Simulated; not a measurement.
# F4Ti: molecular dynamics, part 2 of 2

The plan is to follow the molecule's vibrations and see whether its bonds hold. The start is relaxed first. Runs: 166 steps of 2 fs under a Langevin thermostat at 300 K; 166 steps of 2 fs under a Langevin thermostat, set from 500 K to 125 K by a schedule; 166 steps of 2 fs under a Langevin thermostat at 1000 K.

RKS B3LYP/def2-SVP. The steps go on from the part before.

## 10. Positions and forces

Extended XYZ, with forces in eV/Å:

```xyz
5
time_fs=42.0 T=358 dE=0.1297
Ti   -0.173   -0.262    0.149   -0.180    1.823   -1.745
F     0.354   -0.317    1.752    0.070   -0.217    2.144
F     1.336   -0.310   -0.660    0.591    0.121   -0.592
F    -1.102    1.160   -0.304    0.403   -0.172    0.383
F    -1.086   -1.515   -0.534   -0.884   -1.555   -0.190
5
time_fs=84.0 T=518 dE=-0.0072
Ti   -0.244   -0.296    0.078   -0.130    1.269   -1.524
F     0.195   -0.453    1.691    0.594   -0.199    2.051
F     1.153   -0.099   -0.908    0.522   -0.075   -0.219
F    -1.110    1.206   -0.119   -0.281   -0.222    0.029
F    -1.026   -1.741   -0.399   -0.704   -0.773   -0.337
5
time_fs=124.0 T=379 dE=0.0264
Ti   -0.267   -0.307    0.026   -1.286    0.655   -1.710
F     0.063   -0.463    1.693    0.642   -0.103    0.851
F     0.988    0.023   -1.156   -0.052   -0.246    0.670
F    -1.302    1.122   -0.081    0.436   -0.969    0.033
F    -1.081   -1.788   -0.455    0.261    0.663    0.157
5
time_fs=166.0 T=308 dE=0.0004
Ti   -0.276   -0.254   -0.069   -0.004   -0.226   -1.099
F     0.284   -0.366    1.562    0.082   -0.138   -0.001
F     1.119    0.019   -1.169   -1.349   -0.124    0.970
F    -1.522    0.968   -0.049    0.581   -0.093   -0.170
F    -1.176   -1.686   -0.555    0.690    0.580    0.299
5
time_fs=208.0 T=226 dE=0.0255
Ti   -0.256   -0.239   -0.082    1.011   -0.898   -1.307
F     0.534   -0.382    1.464   -0.363   -0.049   -0.199
F     1.088    0.061   -1.241   -1.487   -0.070    1.031
F    -1.540    0.918   -0.029    0.188    0.325    0.005
F    -1.095   -1.700   -0.609    0.652    0.691    0.470
5
time_fs=248.0 T=316 dE=-0.0159
Ti   -0.195   -0.252   -0.130    0.646   -0.149   -1.502
F     0.626   -0.519    1.382   -0.240    0.187   -0.231
F     0.984    0.298   -1.359   -0.993   -0.659    1.164
F    -1.360    1.049   -0.093    0.190   -0.497    0.243
F    -0.912   -1.795   -0.631    0.397    1.118    0.326
5
time_fs=290.0 T=221 dE=0.0032
Ti   -0.102   -0.262   -0.249    1.531   -0.293   -0.540
F     0.700   -0.482    1.294   -0.230    0.157   -0.693
F     1.034    0.400   -1.486   -1.131   -0.880    1.234
F    -1.288    0.956   -0.017   -0.441    0.157    0.022
F    -0.799   -1.834   -0.635    0.271    0.860   -0.024
5
time_fs=332.0 T=233 dE=-0.0079
Ti   -0.037   -0.219   -0.276    1.687   -0.538   -0.324
F     0.879   -0.464    1.210   -0.531    0.135   -0.775
F     1.114    0.355   -1.531   -1.201   -0.356    1.070
F    -1.400    0.766    0.065   -0.234    0.589    0.001
F    -0.753   -1.724   -0.767    0.279    0.170    0.027
```

On run 2: Under a schedule from 500 to 125 K over 332 fs, the atoms average 276 K over the last tenth of the run. Such a rate, of order 10^15 K/s, is far beyond any furnace or quench, and the atoms lag the set-point. The bonding pattern survives the run.

## 11. Run 3

166 steps of 2 fs under a Langevin thermostat at 1000 K, from the relaxed start.

File input.yaml:

```yaml
crystal:
  periodic: [false, false, false]
  atoms:
    - { symbol: Ti, position_ang: [0.000397, 0.0, 0.000363] }
    - { symbol: F, position_ang: [0.000141, 0.0, 1.735361] }
    - { symbol: F, position_ang: [1.636241, 0.0, -0.577771] }
    - { symbol: F, position_ang: [-0.817439, 1.416602, -0.578077] }
    - { symbol: F, position_ang: [-0.817439, -1.416602, -0.578077] }
basis:
  gaussian: { orbitals: def2-SVP }
hamiltonian:
  xc: b3lyp
md:
  timestep: 2.0
  n_steps: 166
  ensemble: nvt_langevin
  temperature: 1000.0
  initial_velocities: maxwell_boltzmann
  seed: 627242
  friction: 0.01
```

Command:

```bash
> dft run input.yaml --threads 2 --pin off --max-ram 3072MiB --backend cpu --events-out ev --progress --plain --runs-dir out
```

The log of the run, shortened:

```text
Warning: RAYON_NUM_THREADS=2 ignored (pool sized by the plan → 2); use --threads N
[...]
Functional definition: B3LYP
[...]
948 factors; integrals over basis functions are off by at most 2.4e-4 eV
[...]
mean field -33979.44934783 eV, -1248.7217314349 hartree, gradient 7.1e-5 eV, S^2 0.000000; 0 other end points of the search recorded, 0 dependent functions left out
[...]
reference -33979.44967815 eV, -1248.7217435739 hartree; 29, 29 occupied and 58, 58 virtual orbitals, 948 factors
md step     0: t =     0.00 fs  T =   800.0 K  F+E_penalty+E_count = -33979.44934783 eV  E_kin = 0.517040 eV  (28 SCF iters)
[...]
md step    21: t =    42.00 fs  T =   607.0 K  F+E_penalty+E_count = -33979.33932446 eV  E_kin = 0.392310 eV  (32 SCF iters)
[...]
md step    42: t =    84.00 fs  T =   265.8 K  F+E_penalty+E_count = -33979.35311140 eV  E_kin = 0.171807 eV  (32 SCF iters)
[...]
md step    63: t =   126.00 fs  T =   346.9 K  F+E_penalty+E_count = -33979.24748149 eV  E_kin = 0.224228 eV  (32 SCF iters)
[...]
md step    82: t =   164.00 fs  T =   764.3 K  F+E_penalty+E_count = -33979.15255594 eV  E_kin = 0.493957 eV  (32 SCF iters)
md step    83: t =   166.00 fs  T =   599.4 K  F+E_penalty+E_count = -33979.14349844 eV  E_kin = 0.387404 eV  (32 SCF iters)
```

## 12. The log goes on: dynamics from the start

Output, continued, shortened:

```text
md step    84: t =   168.00 fs  T =   531.0 K  F+E_penalty+E_count = -33979.13743407 eV  E_kin = 0.343211 eV  (32 SCF iters)
[...]
md step   104: t =   208.00 fs  T =   981.8 K  F+E_penalty+E_count = -33979.08293687 eV  E_kin = 0.634539 eV  (33 SCF iters)
[...]
md step   124: t =   248.00 fs  T =   733.0 K  F+E_penalty+E_count = -33979.07056019 eV  E_kin = 0.473754 eV  (34 SCF iters)
[...]
md step   144: t =   288.00 fs  T =   804.3 K  F+E_penalty+E_count = -33979.17805746 eV  E_kin = 0.519843 eV  (33 SCF iters)
[...]
md step   164: t =   328.00 fs  T =   727.5 K  F+E_penalty+E_count = -33978.89908084 eV  E_kin = 0.470188 eV  (33 SCF iters)
[...]
md step   165: t =   330.00 fs  T =   820.8 K  F+E_penalty+E_count = -33978.92425380 eV  E_kin = 0.530470 eV  (33 SCF iters)
[...]
md step   166: t =   332.00 fs  T =   871.4 K  F+E_penalty+E_count = -33978.94048821 eV  E_kin = 0.563215 eV  (29 SCF iters)
Total energy: -33978.94081853 eV, -1248.7030433276 hartree
Atom 0 at    -0.098095     0.237377    -0.238630 Å, force    -1.752093    -1.684820     1.424556 eV/Å
Atom 1 at     0.648794     0.100594     1.313842 Å, force     0.496105     0.136921     0.239199 eV/Å
Atom 2 at     0.955878     0.483195    -1.557934 Å, force     0.946439    -0.145138    -1.170094 eV/Å
Atom 3 at    -1.225000     1.478836    -0.259319 Å, force    -0.685426     2.296999     0.026259 eV/Å
Atom 4 at    -1.430726    -0.916634    -0.165315 Å, force     0.994975    -0.603962    -0.519921 eV/Å
Dipole moment:     0.232560    -0.021432    -0.116116 e Å
```

Run time: 6.6 min. Hardware: 2 threads of Arm Neoverse V1, shared host; peak memory 0.19 GiB.

## 13. The trajectory

The trajectory, every 9 steps (energies from step 0):

| time (fs) | T (K) | potential energy change (meV/atom) |
| --- | --- | --- |
| 0.0 | 800 | 0.0 |
| 18.0 | 733 | 14.6 |
| 36.0 | 575 | 13.8 |
| 54.0 | 540 | 9.7 |
| 72.0 | 163 | 31.0 |
| 90.0 | 345 | 18.0 |
| 108.0 | 294 | 30.0 |
| 126.0 | 347 | 40.4 |
| 144.0 | 316 | 93.7 |
| 162.0 | 1005 | 53.4 |
| 180.0 | 680 | 56.3 |
| 198.0 | 999 | 42.9 |
| 216.0 | 1429 | 50.3 |
| 234.0 | 1255 | 59.1 |
| 252.0 | 1065 | 51.5 |
| 270.0 | 860 | 40.5 |
| 288.0 | 804 | 54.3 |
| 306.0 | 908 | 66.5 |
| 324.0 | 611 | 110.8 |
| 332.0 | 871 | 101.8 |

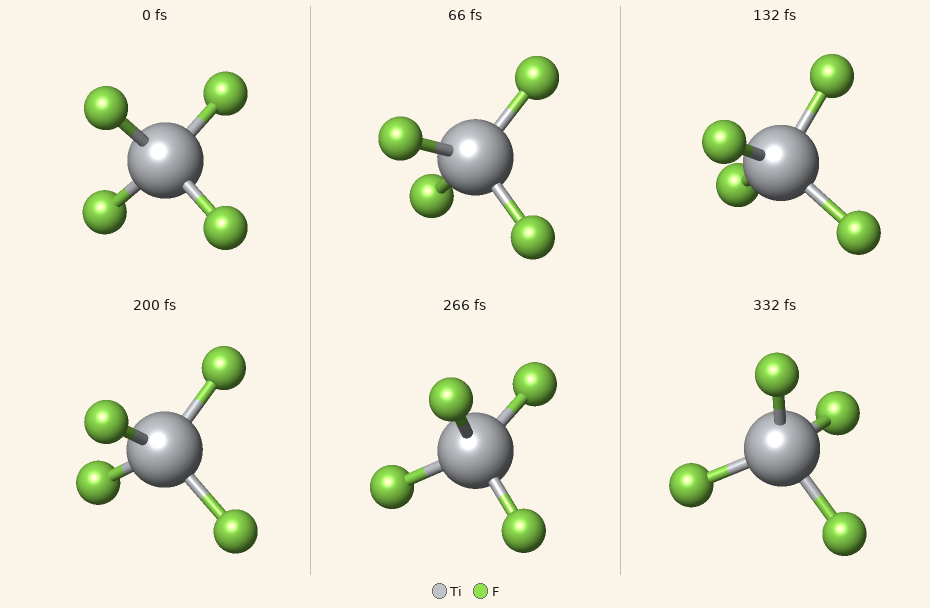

Six frames of the run, seen from a free direction. Sticks join atoms within a bonding distance in each frame.

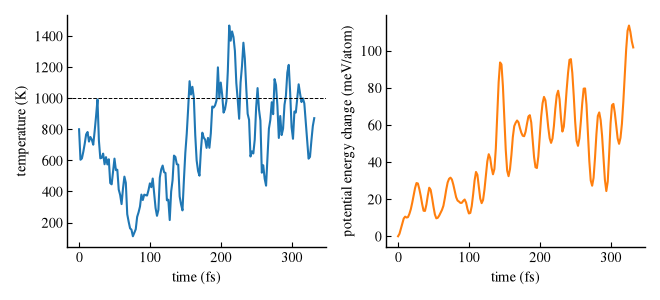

Traces against time; each panel has its own scale. The dashed line is the set temperature.

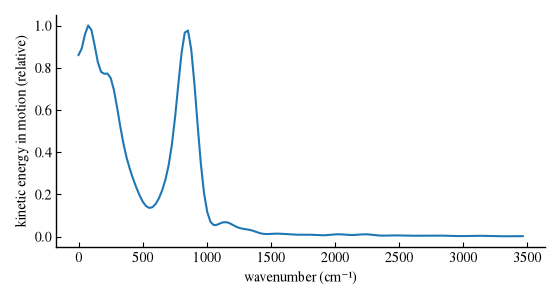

Power spectrum of the mass-weighted velocities; a run of 332 fs resolves no finer than about 200 cm⁻¹.

Maxima of the velocity power spectrum (cm⁻¹, relative height; resolution about 200 cm⁻¹): 230 (77), 850 (98).

## 14. Snapshots as a file

Positions (Å) and forces (eV/Å):

```xyz
5
time_fs=42.0 T=607 dE=0.1100
Ti    0.024    0.051   -0.024   -0.806   -0.114   -2.380
F    -0.078    0.400    1.611   -0.325    0.420    2.075
F     1.692   -0.255   -0.288    0.597   -0.022   -0.289
F    -0.581    1.435   -0.952    0.366   -0.753    0.445
F    -0.856   -1.417   -0.413    0.168    0.468    0.149
5
time_fs=84.0 T=266 dE=0.0962
Ti    0.068    0.109    0.008   -1.047   -0.751    0.723
F    -0.295    0.547    1.671    0.490   -0.013   -0.715
F     1.733   -0.389   -0.238   -0.519    0.251    0.057
F    -0.469    1.396   -1.029    0.290   -0.095    0.048
F    -1.051   -1.231   -0.228    0.786    0.608   -0.112
5
time_fs=124.0 T=343 dE=0.1638
Ti    0.092    0.131    0.055   -2.534    0.040   -0.458
F    -0.198    0.773    1.661    0.462   -0.480   -0.334
F     1.638   -0.482   -0.394    0.515   -0.147    0.181
F    -0.279    1.498   -0.957    0.286   -0.341    0.126
F    -1.183   -1.062   -0.347    1.272    0.928    0.485
5
time_fs=166.0 T=599 dE=0.3059
Ti   -0.032    0.149    0.018   -3.197    0.791    1.107
F     0.043    0.681    1.734   -0.165   -0.703   -1.675
F     1.538   -0.320   -0.413    1.021   -0.646   -0.412
F    -0.410    1.576   -0.916    0.287   -0.538    0.369
F    -1.448   -0.951   -0.365    2.054    1.096    0.612
5
time_fs=208.0 T=982 dE=0.3664
Ti   -0.099    0.220   -0.201   -5.178   -0.970    1.926
F     0.064    0.412    1.530    0.044    0.225   -0.594
F     1.386   -0.269   -0.740    2.752   -0.874   -1.293
F    -0.742    1.641   -0.979    0.360   -0.075    0.055
F    -1.415   -1.072   -0.319    2.023    1.694   -0.094
5
time_fs=248.0 T=733 dE=0.3788
Ti   -0.202    0.247   -0.226   -3.629   -1.754    1.253
F     0.020    0.333    1.499    0.438    0.235   -0.182
F     1.047   -0.225   -1.224    2.375   -0.178   -1.273
F    -1.019    1.673   -0.820    0.173   -0.231    0.049
F    -1.157   -1.287   -0.382    0.643    1.927    0.153
5
time_fs=290.0 T=957 dE=0.2135
Ti   -0.204    0.206   -0.296   -2.154   -2.758    1.577
F     0.304    0.311    1.343    0.560    0.066    0.566
F     0.998    0.184   -1.459    2.004   -0.032   -1.638
F    -1.178    1.551   -0.556   -1.168    1.625   -0.437
F    -1.200   -1.279   -0.401    0.758    1.099   -0.068
5
time_fs=332.0 T=871 dE=0.5089
Ti   -0.098    0.237   -0.239   -1.752   -1.685    1.425
F     0.649    0.101    1.314    0.496    0.137    0.239
F     0.956    0.483   -1.558    0.946   -0.145   -1.170
F    -1.225    1.479   -0.259   -0.685    2.297    0.026
F    -1.431   -0.917   -0.165    0.995   -0.604   -0.520
```

Reading of run 3. Against a set 1000 K the second half averages 908 K with a spread of 227 K. The bonds all hold.

## 15. What came out

The summary covers parts 1 to 2.

```
                               quantity                                    value
                relaxation of the start                  3 moves, 0.573 eV lower
                          run 1: length                        166 steps of 2 fs
run 1: temperature, first and last step                            240 and 157 K
        run 1: temperature, second half             mean 249 K, from 86 to 447 K
   run 1: potential energy, second half  +20 meV/atom from this run's first step
          run 1: bonds formed or broken                                        0
                          run 2: length                        166 steps of 2 fs
run 2: temperature, first and last step                            400 and 233 K
        run 2: temperature, second half            mean 272 K, from 135 to 475 K
   run 2: potential energy, second half   -1 meV/atom from this run's first step
          run 2: bonds formed or broken                                        0
                          run 3: length                        166 steps of 2 fs
run 3: temperature, first and last step                            800 and 871 K
        run 3: temperature, second half           mean 908 K, from 437 to 1467 K
   run 3: potential energy, second half  +63 meV/atom from this run's first step
          run 3: bonds formed or broken                                        0
```

In words: Mean temperatures of the second halves: 249 K, 272 K, 908 K. No bond formed or broke in any run. Averages from a run of 332 fs with 5 atoms are rough.
